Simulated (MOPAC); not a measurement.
# SnH4S: geometry relaxation (part 1 of 2)

System: SnH4S, SMILES [SH][SnH3].
Method: PM3, closed shell (MOPAC 23.2.5).

The atoms were displaced at random from an optimised geometry.

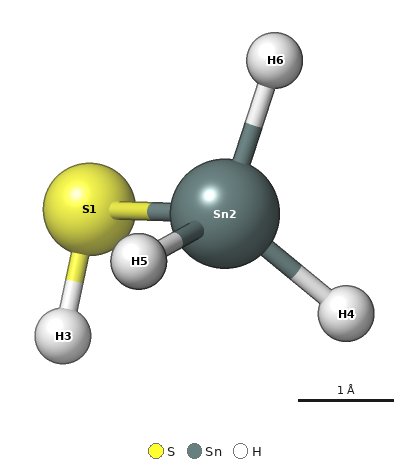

The structure as given in the input (ball-and-stick view, seen at a tilt; atoms are numbered from 1 in the order of the input). Sticks mark near contacts. Bond lengths as drawn: H–S 1.36 Å, H–Sn 1.68 to 1.71 Å and S–Sn 2.40 Å.

### Input (job.mop)
```
CYCLES=300 CHARGE=0 GNORM=0.02 PRECISE GRADIENTS DISP PM3 AUX(PRECISION=9) THREADS=1
optimise of H4SSn

S      1.026492 1    -0.894494 1     1.267352 1
Sn    -0.321382 1     0.453090 1    -0.198518 1
H      1.139197 1    -1.918528 1     0.376701 1
H     -1.729488 1    -0.379690 1    -0.570097 1
H      0.563479 1     0.811182 1    -1.622791 1
H     -0.630969 1     1.873643 1     0.693036 1
```

Machine: 1 thread of Arm Neoverse N1, 98 GiB of memory available, shared host.

Run as:
```bash
mopac job.mop
```

### Output
```
MOPAC v23.2.5
PM3 CALCULATION RESULTS

 *  PM3        - The PM3 Hamiltonian to be used
 *
 *
 *
 *                 CHARGE ON SYSTEM = 0
 *
 *
 *
 *  PRECISE    - TIGHTER CRITERIA TO BE USED
 *  THREADS=1  - MULTI-THREADING NOT USED
 *  CYCLES=    - DO A MAXIMUM OF 300 STEPS
 *  GNORM      - EXIT WHEN GRADIENT NORM DROPS BELOW 0.020
 *  AUX        - OUTPUT AUXILIARY INFORMATION
 *  GRADIENTS  - ALL GRADIENTS TO BE PRINTED
 *  DISP       - PRINT DISPERSION AND HYDROGEN BOND ENERGIES
CYCLES=300 CHARGE=0 GNORM=0.02 PRECISE GRADIENTS DISP PM3 AUX(PRECISION=9) THREADS=1
 optimise of H4SSn

   ATOM   CHEMICAL          X               Y               Z
  NUMBER   SYMBOL      (ANGSTROMS)     (ANGSTROMS)     (ANGSTROMS)

     1       S          1.02649200  *  -0.89449400  *   1.26735200  *
     2      Sn         -0.32138200  *   0.45309000  *  -0.19851800  *
     3       H          1.13919700  *  -1.91852800  *   0.37670100  *
     4       H         -1.72948800  *  -0.37969000  *  -0.57009700  *
     5       H          0.56347900  *   0.81118200  *  -1.62279100  *
     6       H         -0.63096900  *   1.87364300  *   0.69303600  *

          CARTESIAN COORDINATES

    NO.       ATOM           X           Y           Z

     1         S          1.0265     -0.8945      1.2674
     2        Sn         -0.3214      0.4531     -0.1985
     3         H          1.1392     -1.9185      0.3767
     4         H         -1.7295     -0.3797     -0.5701
     5         H          0.5635      0.8112     -1.6228
     6         H         -0.6310      1.8736      0.6930

           Empirical Formula: H4 S Sn  =     6 atoms

      MOLECULAR POINT GROUP   :   Cs

      RHF CALCULATION, NO. OF DOUBLY OCCUPIED LEVELS = 7

          Geometry optimization using EF

          DIAGONAL MATRIX USED AS START HESSIAN
```

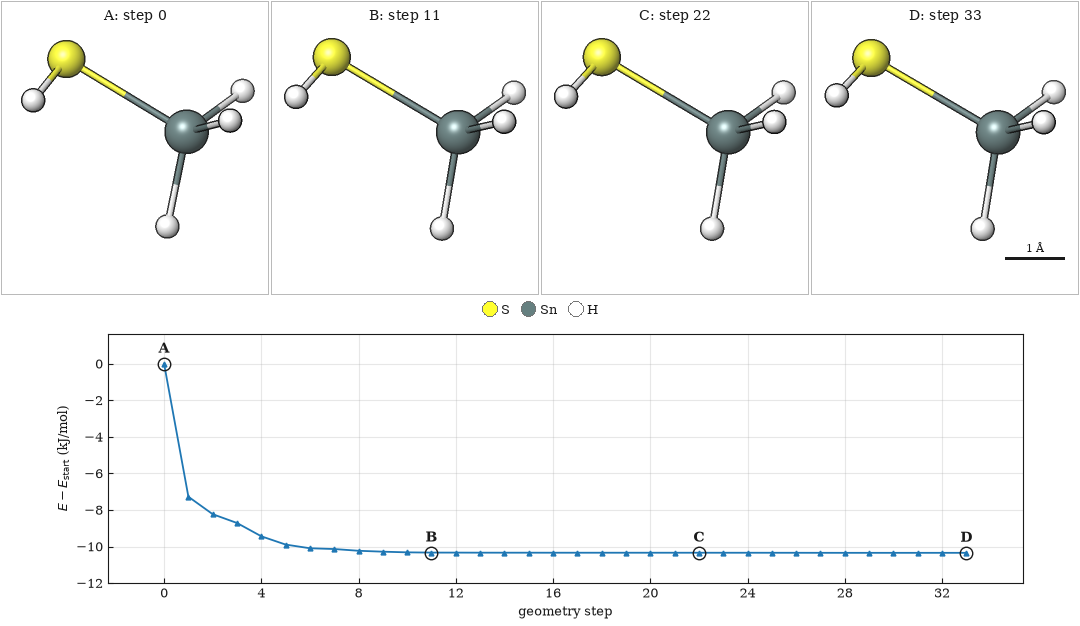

Frames of the relaxation (ball-and-stick view, seen at a tilt) above the curves, on which the letters mark them (steps are counted from 0).

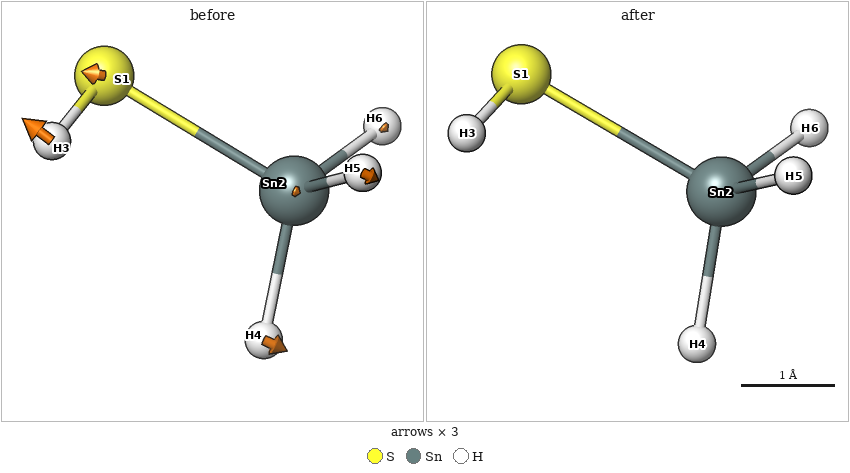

Before (left) and after (right) the relaxation, at one scale (ball-and-stick view, seen at a tilt). The orange arrows give the displacements, magnified 3 times. Over 33 geometry steps the energy falls by 10.3 kJ/mol. The largest force component goes from 1.1 to 0.00018 eV/Å. H3 moves most after the best rigid fit: 0.14 Å. By element the largest moves are H 0.14 Å, S 0.09 Å, Sn 0.03 Å. Distances before and after: S1–Sn2 2.404 → 2.513 Å, S1–H3 1.362 → 1.306 Å, Sn2–H4 1.678 → 1.702 Å, Sn2–H5 1.715 → 1.702 Å. Among the angles that change: Sn2–S1–H3 94.0° → 97.7°, H4–Sn2–H6 112.1° → 109.9°. (Atoms are counted from 1 in the order of the input.)

```
 CYCLE:     1 TIME:   0.008 TIME LEFT:  2.00D  GRAD.:    43.278 HEAT:  32.48089
 CYCLE:     2 TIME:   0.000 TIME LEFT:  2.00D  GRAD.:    13.547 HEAT:  30.74211
 CYCLE:     3 TIME:   0.000 TIME LEFT:  2.00D  GRAD.:    10.854 HEAT:  30.51369
 CYCLE:     4 TIME:   0.000 TIME LEFT:  2.00D  GRAD.:     6.588 HEAT:  30.39852
 CYCLE:     5 TIME:   0.000 TIME LEFT:  2.00D  GRAD.:     7.014 HEAT:  30.22459
 CYCLE:     6 TIME:   0.008 TIME LEFT:  2.00D  GRAD.:     5.621 HEAT:  30.11627
 CYCLE:     7 TIME:   0.000 TIME LEFT:  2.00D  GRAD.:     3.483 HEAT:  30.06810
 CYCLE:     8 TIME:   0.000 TIME LEFT:  2.00D  GRAD.:     3.254 HEAT:  30.05796
 CYCLE:     9 TIME:   0.000 TIME LEFT:  2.00D  GRAD.:     3.402 HEAT:  30.03524
 CYCLE:    10 TIME:   0.000 TIME LEFT:  2.00D  GRAD.:     2.514 HEAT:  30.02336
 CYCLE:    11 TIME:   0.000 TIME LEFT:  2.00D  GRAD.:     1.341 HEAT:  30.01462
 CYCLE:    12 TIME:   0.008 TIME LEFT:  2.00D  GRAD.:     0.345 HEAT:  30.01145
 CYCLE:    13 TIME:   0.000 TIME LEFT:  2.00D  GRAD.:     0.331 HEAT:  30.01129
 CYCLE:    14 TIME:   0.000 TIME LEFT:  2.00D  GRAD.:     0.337 HEAT:  30.01040
 CYCLE:    15 TIME:   0.000 TIME LEFT:  2.00D  GRAD.:     0.208 HEAT:  30.01016
 CYCLE:    16 TIME:   0.000 TIME LEFT:  2.00D  GRAD.:     0.189 HEAT:  30.01011
 CYCLE:    17 TIME:   0.000 TIME LEFT:  2.00D  GRAD.:     0.164 HEAT:  30.00983
 CYCLE:    18 TIME:   0.008 TIME LEFT:  2.00D  GRAD.:     0.111 HEAT:  30.00974
 CYCLE:    19 TIME:   0.000 TIME LEFT:  2.00D  GRAD.:     0.073 HEAT:  30.00971
 CYCLE:    20 TIME:   0.000 TIME LEFT:  2.00D  GRAD.:     0.067 HEAT:  30.00969
 CYCLE:    21 TIME:   0.000 TIME LEFT:  2.00D  GRAD.:     0.065 HEAT:  30.00969
 CYCLE:    22 TIME:   0.000 TIME LEFT:  2.00D  GRAD.:     0.077 HEAT:  30.00964
 CYCLE:    23 TIME:   0.000 TIME LEFT:  2.00D  GRAD.:     0.093 HEAT:  30.00958
 CYCLE:    24 TIME:   0.008 TIME LEFT:  2.00D  GRAD.:     0.167 HEAT:  30.00945
 CYCLE:    25 TIME:   0.000 TIME LEFT:  2.00D  GRAD.:     0.158 HEAT:  30.00939
 CYCLE:    26 TIME:   0.000 TIME LEFT:  2.00D  GRAD.:     0.237 HEAT:  30.00912
 CYCLE:    27 TIME:   0.000 TIME LEFT:  2.00D  GRAD.:     0.196 HEAT:  30.00897
 CYCLE:    28 TIME:   0.000 TIME LEFT:  2.00D  GRAD.:     0.277 HEAT:  30.00850
 CYCLE:    29 TIME:   0.008 TIME LEFT:  2.00D  GRAD.:     0.067 HEAT:  30.00833
 CYCLE:    30 TIME:   0.000 TIME LEFT:  2.00D  GRAD.:     0.036 HEAT:  30.00833
 CYCLE:    31 TIME:   0.000 TIME LEFT:  2.00D  GRAD.:     0.034 HEAT:  30.00832
 CYCLE:    32 TIME:   0.000 TIME LEFT:  2.00D  GRAD.:     0.028 HEAT:  30.00832
 CYCLE:    33 TIME:   0.000 TIME LEFT:  2.00D  GRAD.:     0.026 HEAT:  30.00832
 CYCLE:    34 TIME:   0.008 TIME LEFT:  2.00D  GRAD.:     0.008 HEAT:  30.00831

     GRADIENT =  0.00830 IS LESS THAN CUTOFF =  0.02000

 -------------------------------------------------------------------------------
 CYCLES=300 CHARGE=0 GNORM=0.02 PRECISE GRADIENTS DISP PM3 AUX(PRECISION=9) THREADS=1
 optimise of H4SSn

     GEOMETRY OPTIMISED USING EIGENVECTOR FOLLOWING (EF).
     SCF FIELD WAS ACHIEVED

                              PM3 CALCULATION

          FINAL HEAT OF FORMATION =         30.00831 KCAL/MOL =     125.55478 KJ/MOL

          TOTAL ENERGY            =      -7572.65060 KCAL/MOL = ELECTRONIC ENERGY + CORE-CORE REPULSION
          ENERGY OF ATOMS         =       7602.65891 KCAL/MOL
                              SUM =         30.00831 KCAL/MOL
          DISPERSION ENERGY       =          0.00000 KCAL/MOL
                              SUM =         30.00831 KCAL/MOL = FINAL HEAT OF FORMATION

          TOTAL ENERGY            =       -328.38121 EV
          ELECTRONIC ENERGY       =       -698.44636 EV
          CORE-CORE REPULSION     =        370.06515 EV
          COSMO AREA              =        110.79 SQUARE ANGSTROMS
          COSMO VOLUME            =        100.30 CUBIC ANGSTROMS

          GRADIENT NORM           =          0.00830          =       0.00339 PER ATOM
          IONIZATION POTENTIAL    =          9.710232 EV
          HOMO LUMO ENERGIES (EV) =         -9.710 -2.348
          NO. OF FILLED LEVELS    =          7
          MOLECULAR WEIGHT        =        154.7816         POINT GROUP:  Cs

          MOLECULAR DIMENSIONS (Angstroms)

            Atom       Atom       Distance
            H     6    H     3     4.30218
            S     1    H     4     3.02738
            H     4    H     5     2.47402

          SCF CALCULATIONS        =         35

          WALL-CLOCK TIME         =      0.062 SECONDS
          COMPUTATION TIME        =      0.059 SECONDS

       FINAL  POINT  AND  DERIVATIVES

   PARAMETER     ATOM    TYPE            VALUE        GRADIENT
      1          1  S    CARTESIAN X     1.069131      0.001074  KCAL/ANGSTROM
      2          1  S    CARTESIAN Y    -0.949812     -0.004126  KCAL/ANGSTROM
      3          1  S    CARTESIAN Z     1.300957     -0.003906  KCAL/ANGSTROM
      4          2 Sn    CARTESIAN X    -0.337507     -0.001434  KCAL/ANGSTROM
      5          2 Sn    CARTESIAN Y     0.474244      0.000319  KCAL/ANGSTROM
      6          2 Sn    CARTESIAN Z    -0.218460      0.000310  KCAL/ANGSTROM
      7          3  H    CARTESIAN X     1.224481     -0.000770  KCAL/ANGSTROM
      8          3  H    CARTESIAN Y    -1.965739      0.004191  KCAL/ANGSTROM
      9          3  H    CARTESIAN Z     0.495249      0.003708  KCAL/ANGSTROM
     10          4  H    CARTESIAN X    -1.793463      0.000543  KCAL/ANGSTROM
     11          4  H    CARTESIAN Y    -0.317020     -0.000165  KCAL/ANGSTROM
     12          4  H    CARTESIAN Z    -0.608137      0.000499  KCAL/ANGSTROM
     13          5  H    CARTESIAN X     0.512510      0.000365  KCAL/ANGSTROM
     14          5  H    CARTESIAN Y     0.856861      0.000223  KCAL/ANGSTROM
     15          5  H    CARTESIAN Z    -1.642832     -0.000519  KCAL/ANGSTROM
     16          6  H    CARTESIAN X    -0.666807      0.000222  KCAL/ANGSTROM
     17          6  H    CARTESIAN Y     1.894942     -0.000442  KCAL/ANGSTROM
     18          6  H    CARTESIAN Z     0.659439     -0.000092  KCAL/ANGSTROM

   ATOM   CHEMICAL          X               Y               Z
  NUMBER   SYMBOL      (ANGSTROMS)     (ANGSTROMS)     (ANGSTROMS)

     1       S          1.06913140  *  -0.94981234  *   1.30095698  *
     2      Sn         -0.33750712  *   0.47424374  *  -0.21845950  *
     3       H          1.22448075  *  -1.96573893  *   0.49524931  *
     4       H         -1.79346283  *  -0.31701962  *  -0.60813679  *
     5       H          0.51251047  *   0.85686060  *  -1.64283218  *
     6       H         -0.66680699  *   1.89494166  *   0.65943868  *

                             CARTESIAN COORDINATES

   1    S        1.069131398    -0.949812341     1.300956980
   2   Sn       -0.337507125     0.474243744    -0.218459501
   3    H        1.224480748    -1.965738932     0.495249314
   4    H       -1.793462831    -0.317019615    -0.608136786
   5    H        0.512510472     0.856860596    -1.642832177
   6    H       -0.666806988     1.894941659     0.659438683

           Empirical Formula: H4 S Sn  =     6 atoms

      MOLECULAR POINT GROUP   :   Cs

                  EIGENVALUES
 -26.16374 -16.95373 -14.59956 -13.33779 -12.80284 -11.54892  -9.71023  -2.34812
  -0.44685   0.16150   0.23240   0.94600

              NET ATOMIC CHARGES AND DIPOLE CONTRIBUTIONS

  ATOM NO.   TYPE          CHARGE      No. of ELECS.   s-Pop       p-Pop
    1          S          -0.063407        6.0634     1.91489     4.14851
    2         Sn          -0.029882        4.0299     1.11666     2.91322
    3          H           0.017283        0.9827     0.98272
    4          H           0.019946        0.9801     0.98005
    5          H           0.019949        0.9801     0.98005
    6          H           0.036112        0.9639     0.96389
 DIPOLE           X         Y         Z       TOTAL
 POINT-CHG.    -0.414     0.438    -0.425     0.738
 HYBRID        -0.238    -0.656    -1.274     1.453
 SUM           -0.652    -0.218    -1.699     1.833

          ATOMIC ORBITAL ELECTRON POPULATIONS

     Atom    s        px        py        pz
    1  S   1.91489   1.69813   1.21721   1.23318
    2 Sn   1.11666   0.96813   0.98277   0.96232
    3  H   0.98272
    4  H   0.98005
    5  H   0.98005
    6  H   0.96389

 *                    *
 * JOB ENDED NORMALLY *
 *                    *

 TOTAL JOB TIME:             0.06 SECONDS

 == MOPAC DONE ==
```

### Trajectory as extended XYZ (Å, eV, eV/Å), 34 frames, from step=0 to step=33
```
6
Properties=species:S:1:pos:R:3:forces:R:3 step=0 energy=1.40850
S     1.0265   -0.8945    1.2674    0.6788  -1.0678   0.2818
Sn   -0.3214    0.4531   -0.1985   -0.0741   0.9550  -0.6005
H     1.1392   -1.9185    0.3767    0.0791   0.2374   0.4388
H    -1.7295   -0.3797   -0.5701   -0.4533  -0.1449  -0.1519
H     0.5635    0.8112   -1.6228   -0.1637   0.0140   0.1320
H    -0.6310    1.8736    0.6930   -0.0667   0.0063  -0.1003
6
Properties=species:S:1:pos:R:3:forces:R:3 step=1 energy=1.33310
S     1.0566   -0.9310    1.2900    0.1579  -0.2131   0.0926
Sn   -0.3355    0.4723   -0.2153    0.0245   0.0875   0.0935
H     1.1439   -1.9055    0.4262    0.1184  -0.1336   0.1118
H    -1.7404   -0.3928   -0.5730   -0.2603  -0.0413  -0.0956
H     0.5563    0.8113   -1.6087    0.0715   0.0971  -0.2378
H    -0.6345    1.8712    0.6864   -0.1120   0.2033   0.0355
6
Properties=species:S:1:pos:R:3:forces:R:3 step=2 energy=1.32320
S     1.0669   -0.9433    1.2982   -0.0030   0.0658   0.0362
Sn   -0.3401    0.4781   -0.2175    0.2020   0.0033  -0.1441
H     1.1487   -1.9094    0.4466    0.1186  -0.2397  -0.0023
H    -1.7488   -0.3985   -0.5887   -0.0716   0.0732  -0.0279
H     0.5568    0.8176   -1.6387   -0.1594   0.0044   0.1700
H    -0.6392    1.8810    0.6899   -0.0866   0.0929  -0.0319
6
Properties=species:S:1:pos:R:3:forces:R:3 step=3 energy=1.31820
S     1.0693   -0.9443    1.2992   -0.0204   0.0376  -0.0213
Sn   -0.3406    0.4787   -0.2188    0.0811   0.0004   0.0574
H     1.1519   -1.9208    0.4503    0.1030  -0.1739   0.0339
H    -1.7529   -0.3967   -0.5918   -0.0281   0.0958  -0.0143
H     0.5530    0.8191   -1.6301   -0.0687   0.0361   0.0233
H    -0.6420    1.8876    0.6891   -0.0668   0.0041  -0.0790
6
Properties=species:S:1:pos:R:3:forces:R:3 step=4 energy=1.31066
S     1.0726   -0.9450    1.2969   -0.0065  -0.0290  -0.0413
Sn   -0.3411    0.4795   -0.2170   -0.0768  -0.1329   0.1011
H     1.1619   -1.9503    0.4670    0.0558  -0.0493   0.0641
H    -1.7610   -0.3881   -0.6064    0.0659   0.1384   0.0228
H     0.5455    0.8266   -1.6204    0.0243   0.0585  -0.1156
H    -0.6504    1.8970    0.6707   -0.0628   0.0143  -0.0310
6
Properties=species:S:1:pos:R:3:forces:R:3 step=5 energy=1.30597
S     1.0761   -0.9464    1.2945    0.0047  -0.0473  -0.0209
Sn   -0.3420    0.4792   -0.2153   -0.0649  -0.0868   0.0756
H     1.1728   -1.9772    0.4896    0.0116   0.0289   0.0502
H    -1.7658   -0.3728   -0.6202    0.0574   0.1128   0.0318
H     0.5395    0.8382   -1.6200    0.0278   0.0450  -0.1038
H    -0.6604    1.9083    0.6567   -0.0367  -0.0525  -0.0330
```
